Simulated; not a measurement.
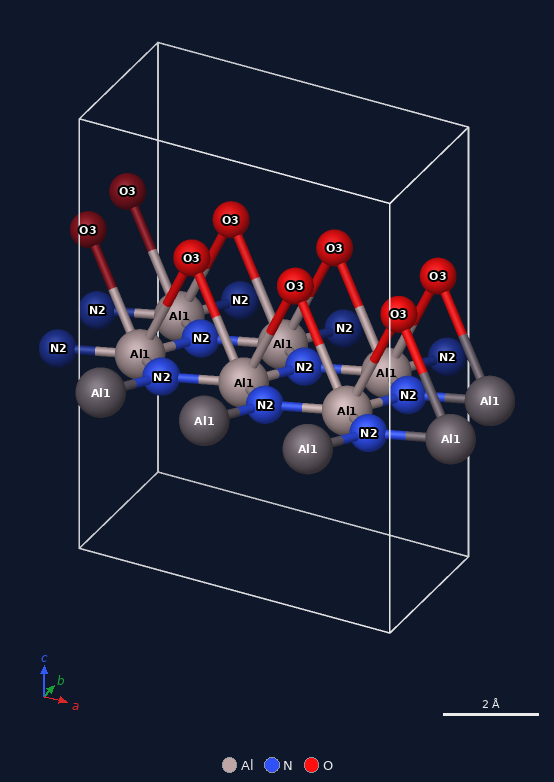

*The structure (ball-and-stick view of the 3 × 2 repeat of the cell, with the vacuum cut short, seen slightly off an axis; neighbours outside the cell are drawn fainter; atoms are numbered from 1 in the order of the input). An atom can appear more than once, as a periodic image.*

# AlNO: single-point calculation (part 1 of 2)

System: AlNO (slab, 3 atoms in the cell).
Method: DFT PBE+D3(BJ), scalar-relativistic, plane waves, PAW, PAW set soft_1, spin-polarised.

Figures and captions count atoms from 1; the log counts them from 0 in places.

Output:
```
Engine: dft, aarch64-unknown-linux-gnu
Pseudopotentials: kind: paw
Pseudopotential: Al, paw, valence charge 3, recommended cutoff 420 eV (normal), [file]
Pseudopotential: N, paw, valence charge 5, recommended cutoff 420 eV (normal), [file]
Pseudopotential: O, paw, valence charge 6, recommended cutoff 420 eV (normal), [file]
Functional definition: PBE
  parameter kappa = 0.804
  parameter beta = 0.06672455060314922
  exchange = pbe_x(kappa = kappa, mu = beta*pi^2/3)
  correlation = pbe_c(beta = beta)
Crystal: 3 atoms, lattice volume = 143.414 Å³
Basis set: ecut = 420 eV, 2817 PW (Γ), exchange–correlation on 48×48×240 points (8 copies of the dense FFT grid, shifted against one another)
Bands: 12, of which v1, the nominal top of the filled ones, is band 7 counted from 1 (6 counted from 0)
Symmetry: 2 space group operations
k-points: 25 of 81 (time reversal used)
Non-local potential: Al, projectors of the file, l = 0: 2, l = 1: 2, l = 2: 1
Non-local potential: N, projectors of the file, l = 0: 2, l = 1: 2, l = 2: 1
Non-local potential: O, projectors of the file, l = 0: 2, l = 1: 2, l = 2: 1
PAW form: soft (Blöchl's): semilocal exchange-correlation on the pseudo side does not see the compensation charge
PAW one-centre angular grid: Al, 110 points (default); XC on 64 Gauss nodes
PAW one-centre angular grid: N, 110 points (default); XC on 64 Gauss nodes
PAW one-centre angular grid: O, 110 points (default); XC on 64 Gauss nodes
Starting moments: Σ|m| = 2 μB on 1 of 3 sites
Initial wavefunctions: pseudopotential atomic-orbital guess
Functional: x = pbe(κ = 0.804, μ = 0.2195149727645171), c = pbe(β = 0.06672455060314922)
SCF iter   1: F=—  HF=-1489.473182 eV  |F-HF|=—  |Δ(HF+E_count)|=         —  Δρ=4.14e-2 (↑4.14e-2 ↓4.12e-2)  dr2=1.34e1  dr2_m=5.33e-2  M=2.000 μB ∫|m|=2.021 μB  β_m=1.00  ethr=3.10e-3  p=-0.000 e·Å  D=-1.68e-6 V/Å  ΔV_dip=0.00 eV  dr2_dipole=1.20e-2  V_vac-E_F(+/−)=8.02/8.02 eV  ⟨swp⟩=7.1  Hψ=4708  notcnv=0
efield: sawtooth ramp at fractional position 0.7868 (placed from the atoms, in the widest stretch of the axis that holds none; the zero of the levels goes with the place), width 0.0400; the density the first Hamiltonian is built on has a dipole p = -0.000 e·Å; the dipole correction subtracts the counter field D = -1.68e-6 V/Å, which shifts the + side's vacuum level by +0.00 eV against the − side's; the planar-averaged density in the ramp window peaks in size at 2.3e-6 e/Å³
preconditioner: auto → none  [insulator: Δε(μ)=0.096 eV  Ē_g=13.541 eV  σ=0.050 eV  W_gap=0.65  n_scr=10 (ndim 8)  ℏωp=11.6 eV  f_vac=0.621  D(μ)=0.97/eV (n_scr^D=4)  ε∞_Penn≈1.7]
SCF iter   2: F=—  HF=-1487.069748 eV  |F-HF|=—  |Δ(HF+E_count)|=    2.40e0  Δρ=7.35e-2 (↑3.17e-2 ↓7.35e-2)  dr2=2.99e1  dr2_m=1.56e0  M=0.534 μB ∫|m|=0.867 μB  β_m=0.30  ethr=3.10e-3  p=0.041 e·Å  D=5.21e-2 V/Å  ΔV_dip=-0.89 eV  dr2_dipole=6.34e0  V_vac-E_F(+/−)=7.10/7.98 eV  ⟨swp⟩=3.6  Hψ=1913  notcnv=0  defer=28  κ⁻¹=1.0e0(r=1)
SCF iter   3: F=—  HF=-1486.743799 eV  |F-HF|=—  |Δ(HF+E_count)|=   3.26e-1  Δρ=2.60e-2 (↑1.23e-2 ↓2.60e-2)  dr2=4.23e0  dr2_m=1.87e-1  M=2.000 μB ∫|m|=2.078 μB  β_m=1.00  ethr=3.10e-3  p=-0.272 e·Å  D=-3.43e-1 V/Å  ΔV_dip=5.84 eV  dr2_dipole=7.21e-1  V_vac-E_F(+/−)=8.33/2.49 eV  ⟨swp⟩=4.0  Hψ=1773  notcnv=0  defer=38  κ⁻¹=3.5e-2(r=2)
SCF iter   4: F=—  HF=-1486.194753 eV  |F-HF|=—  |Δ(HF+E_count)|=   5.49e-1  Δρ=1.12e-2 (↑1.12e-2 ↓1.07e-2)  dr2=1.70e0  dr2_m=3.82e-3  M=2.000 μB ∫|m|=2.044 μB  β_m=0.30  ethr=3.10e-3  p=-0.207 e·Å  D=-2.61e-1 V/Å  ΔV_dip=4.44 eV  dr2_dipole=2.62e-1  V_vac-E_F(+/−)=7.85/3.42 eV  ⟨swp⟩=2.7  Hψ=1289  notcnv=0  defer=36  κ⁻¹=5.3e-4(r=3)
SCF iter   5: F=—  HF=-1485.914630 eV  |F-HF|=—  |Δ(HF+E_count)|=   2.80e-1  Δρ=6.22e-3 (↑5.70e-3 ↓6.22e-3)  dr2=5.20e-2  dr2_m=3.14e-2  M=2.000 μB ∫|m|=2.035 μB  β_m=0.30  ethr=3.10e-3  p=-0.142 e·Å  D=-1.79e-1 V/Å  ΔV_dip=3.04 eV  dr2_dipole=2.37e-3  V_vac-E_F(+/−)=7.62/4.58 eV  ⟨swp⟩=2.5  Hψ=1305  notcnv=0  defer=36  κ⁻¹=1.1e-4(r=4)
SCF iter   6: F=—  HF=-1485.941343 eV  |F-HF|=—  |Δ(HF+E_count)|=   2.67e-2  Δρ=6.61e-3 (↑3.87e-3 ↓6.61e-3)  dr2=3.59e-2  dr2_m=3.40e-2  M=2.000 μB ∫|m|=2.037 μB  β_m=0.30  ethr=3.71e-4  p=-0.131 e·Å  D=-1.66e-1 V/Å  ΔV_dip=2.81 eV  dr2_dipole=8.16e-3  V_vac-E_F(+/−)=7.58/4.76 eV  ⟨swp⟩=3.2  Hψ=1450  notcnv=0  defer=34  κ⁻¹=1.8e-5(r=5)
SCF iter   7: F=—  HF=-1485.957581 eV  |F-HF|=—  |Δ(HF+E_count)|=   1.62e-2  Δρ=4.48e-3 (↑2.64e-3 ↓4.48e-3)  dr2=1.56e-2  dr2_m=1.63e-2  M=2.000 μB ∫|m|=2.040 μB  β_m=1.00  ethr=2.56e-4  p=-0.145 e·Å  D=-1.83e-1 V/Å  ΔV_dip=3.12 eV  dr2_dipole=2.57e-3  V_vac-E_F(+/−)=7.59/4.48 eV  ⟨swp⟩=2.8  Hψ=841  notcnv=0  defer=34  κ⁻¹=5.2e-6(r=6)
SCF iter   8: F=—  HF=-1485.972200 eV  |F-HF|=—  |Δ(HF+E_count)|=   1.46e-2  Δρ=1.51e-3 (↑7.24e-4 ↓1.51e-3)  dr2=1.63e-2  dr2_m=5.95e-4  M=2.000 μB ∫|m|=2.049 μB  β_m=0.30  ethr=1.11e-4  p=-0.151 e·Å  D=-1.90e-1 V/Å  ΔV_dip=3.23 eV  dr2_dipole=3.33e-3  V_vac-E_F(+/−)=7.66/4.43 eV  ⟨swp⟩=2.3  Hψ=1118  notcnv=0  defer=34  κ⁻¹=1.3e-6(r=7)
SCF iter   9: F=—  HF=-1485.972564 eV  |F-HF|=—  |Δ(HF+E_count)|=   3.64e-4  Δρ=8.75e-4 (↑6.87e-4 ↓8.75e-4)  dr2=7.13e-3  dr2_m=2.67e-4  M=2.000 μB ∫|m|=2.051 μB  β_m=1.00  ethr=1.11e-4  p=-0.154 e·Å  D=-1.94e-1 V/Å  ΔV_dip=3.30 eV  dr2_dipole=1.42e-3  V_vac-E_F(+/−)=7.67/4.37 eV  ⟨swp⟩=1.0  Hψ=726  notcnv=0  defer=34  κ⁻¹=6.4e-8(r=8)
SCF iter  10: F=—  HF=-1485.972329 eV  |F-HF|=—  |Δ(HF+E_count)|=   2.35e-4  Δρ=5.86e-4 (↑5.86e-4 ↓3.73e-4)  dr2=6.45e-4  dr2_m=2.46e-4  M=2.000 μB ∫|m|=2.054 μB  β_m=1.00  ethr=5.10e-5  p=-0.158 e·Å  D=-1.99e-1 V/Å  ΔV_dip=3.39 eV  dr2_dipole=9.44e-5  V_vac-E_F(+/−)=7.67/4.29 eV  ⟨swp⟩=1.5  Hψ=606  notcnv=0  defer=34  κ⁻¹=6.1e-8(r=8)
SCF iter  11: F=—  HF=-1485.973084 eV  |F-HF|=—  |Δ(HF+E_count)|=   7.55e-4  Δρ=8.50e-4 (↑1.22e-4 ↓8.50e-4)  dr2=2.19e-3  dr2_m=2.94e-4  M=2.000 μB ∫|m|=2.055 μB  β_m=1.00  ethr=4.61e-6  p=-0.161 e·Å  D=-2.03e-1 V/Å  ΔV_dip=3.45 eV  dr2_dipole=4.66e-4  V_vac-E_F(+/−)=7.67/4.22 eV  ⟨swp⟩=2.8  Hψ=1018  notcnv=0  defer=35  κ⁻¹=9.2e-7(r=8)
SCF iter  12: F=—  HF=-1485.973283 eV  |F-HF|=—  |Δ(HF+E_count)|=   1.99e-4  Δρ=4.69e-4 (↑2.90e-4 ↓4.69e-4)  dr2=1.84e-3  dr2_m=1.48e-5  M=2.000 μB ∫|m|=2.055 μB  β_m=1.00  ethr=4.61e-6  p=-0.159 e·Å  D=-2.01e-1 V/Å  ΔV_dip=3.42 eV  dr2_dipole=3.84e-4  V_vac-E_F(+/−)=7.66/4.24 eV  ⟨swp⟩=1.8  Hψ=814  notcnv=0  defer=35  κ⁻¹=4.0e-7(r=8)
SCF iter  13: F=—  HF=-1485.973565 eV  |F-HF|=—  |Δ(HF+E_count)|=   2.82e-4  Δρ=5.46e-4 (↑3.84e-4 ↓5.46e-4)  dr2=2.67e-3  dr2_m=1.05e-5  M=2.000 μB ∫|m|=2.055 μB  β_m=1.20  ethr=4.61e-6  p=-0.160 e·Å  D=-2.01e-1 V/Å  ΔV_dip=3.42 eV  dr2_dipole=5.53e-4  V_vac-E_F(+/−)=7.66/4.23 eV  ⟨swp⟩=1.4  Hψ=597  notcnv=0  defer=35
Mixer restart at iter 13: flushing history
spin-set hold released at iteration 13 (site moments contracting): the magnetisation degrees of freedom join the quasi-Newton model from the next iteration; the mixer history was flushed
SCF iter  14: F=—  HF=-1485.974147 eV  |F-HF|=—  |Δ(HF+E_count)|=   5.82e-4  Δρ=1.31e-3 (↑2.75e-4 ↓1.31e-3)  dr2=6.83e-3  dr2_m=6.26e-4  M=2.000 μB ∫|m|=2.054 μB  β_m=1.20  ethr=4.61e-6  p=-0.151 e·Å  D=-1.90e-1 V/Å  ΔV_dip=3.23 eV  dr2_dipole=1.47e-3  V_vac-E_F(+/−)=7.64/4.40 eV  ⟨swp⟩=2.7  Hψ=1084  notcnv=0  defer=35  κ⁻¹=1.0e0(r=1)
density mixer auto → broyden: no gap read (density of states about μ 1.02 of a free-electron gas's, 10 screened modes)
SCF iter  15: F=—  HF=-1485.973404 eV  |F-HF|=—  |Δ(HF+E_count)|=   7.43e-4  Δρ=1.66e-4 (↑1.20e-4 ↓1.66e-4)  dr2=1.08e-4  dr2_m=5.56e-6  M=2.000 μB ∫|m|=2.055 μB  β_m=1.20  ethr=4.61e-6  p=-0.156 e·Å  D=-1.97e-1 V/Å  ΔV_dip=3.35 eV  dr2_dipole=1.77e-5  V_vac-E_F(+/−)=7.65/4.30 eV  ⟨swp⟩=2.4  Hψ=1040  notcnv=0  defer=35  κ⁻¹=2.0e-3(r=2)
SCF iter  16: F=—  HF=-1485.973429 eV  |F-HF|=—  |Δ(HF+E_count)|=   2.50e-5  Δρ=1.01e-4 (↑6.94e-5 ↓1.01e-4)  dr2=1.86e-5  dr2_m=4.56e-7  M=2.000 μB ∫|m|=2.055 μB  β_m=1.20  ethr=7.73e-7  p=-0.157 e·Å  D=-1.98e-1 V/Å  ΔV_dip=3.37 eV  dr2_dipole=1.55e-6  V_vac-E_F(+/−)=7.64/4.28 eV  ⟨swp⟩=1.1  Hψ=684  notcnv=0  defer=34  κ⁻¹=1.2e-4(r=3)
SCF iter  17: F=—  HF=-1485.973439 eV  |F-HF|=—  |Δ(HF+E_count)|=   1.00e-5  Δρ=4.00e-5 (↑3.07e-5 ↓4.00e-5)  dr2=2.27e-6  dr2_m=9.58e-8  M=2.000 μB ∫|m|=2.056 μB  β_m=1.20  ethr=1.33e-7  p=-0.157 e·Å  D=-1.98e-1 V/Å  ΔV_dip=3.36 eV  dr2_dipole=2.68e-8  V_vac-E_F(+/−)=7.64/4.28 eV  ⟨swp⟩=2.4  Hψ=920  notcnv=0  defer=34  κ⁻¹=3.0e-5(r=4)
SCF iter  18: F=—  HF=-1485.973442 eV  |F-HF|=—  |Δ(HF+E_count)|=   3.27e-6  Δρ=1.63e-5 (↑1.51e-5 ↓1.63e-5)  dr2=5.11e-7  dr2_m=6.43e-9  M=2.000 μB ∫|m|=2.056 μB  β_m=1.20  ethr=1.62e-8  p=-0.157 e·Å  D=-1.98e-1 V/Å  ΔV_dip=3.36 eV  dr2_dipole=2.31e-8  V_vac-E_F(+/−)=7.64/4.28 eV  ⟨swp⟩=2.3  Hψ=885  notcnv=0  defer=34  κ⁻¹=9.4e-6(r=5)
iter 19 met the thresholds in force, and the SCF goes on: an eigenvalue changes by 0.51 meV, over its tolerance of 0.50 meV (output.eigenvalues, Limitations)
SCF iter  19: F=-1485.973442 eV  HF=-1485.973442 eV  |F-HF|=1.21e-7  |Δ(HF+E_count)|=   1.97e-7  Δρ=4.26e-6 (↑2.78e-6 ↓4.26e-6)  dr2=2.98e-8  dr2_m=1.59e-9  M=2.000 μB ∫|m|=2.056 μB  β_m=1.20  ethr=7.14e-10  p=-0.157 e·Å  D=-1.98e-1 V/Å  ΔV_dip=3.36 eV  dr2_dipole=5.98e-10  V_vac-E_F(+/−)=7.64/4.28 eV  ⟨swp⟩=8.0  Hψ=3744  notcnv=0  κ⁻¹=6.3e-7(r=6)
SCF iter  20: F=-1485.973442 eV  HF=-1485.973442 eV  |F-HF|=3.64e-8  |Δ(HF+E_count)|=   9.73e-8  Δρ=1.98e-6 (↑1.33e-6 ↓1.98e-6)  dr2=4.85e-9  dr2_m=5.51e-10  M=2.000 μB ∫|m|=2.056 μB  ethr=2.13e-10  p=-0.157 e·Å  D=-1.98e-1 V/Å  ΔV_dip=3.36 eV  dr2_dipole=2.49e-11  V_vac-E_F(+/−)=7.64/4.28 eV  ⟨swp⟩=1.9  Hψ=1988  notcnv=0
SCF 1 converged in 20 iterations: F = -1485.973442 eV  dr2 = 4.85e-9
  greatest PAW one-centre occupation: 0.895 electrons in one spin orbital (limit 2), on the O atom at site 2 (counted from 0), in its partial waves of l = 0
```

The PBE+D3(BJ) single point behind this (3 atoms in its input) took 20 s (wall time) on one thread of Arm Neoverse V1, with a peak memory of 0.42 GiB. The command was `dft run input.yaml --threads 1 --pin off --max-ram 3072MiB --backend cpu --events-out ev --progress --plain --runs-dir out`. The host was shared, so the time is rough. The program was a development build.
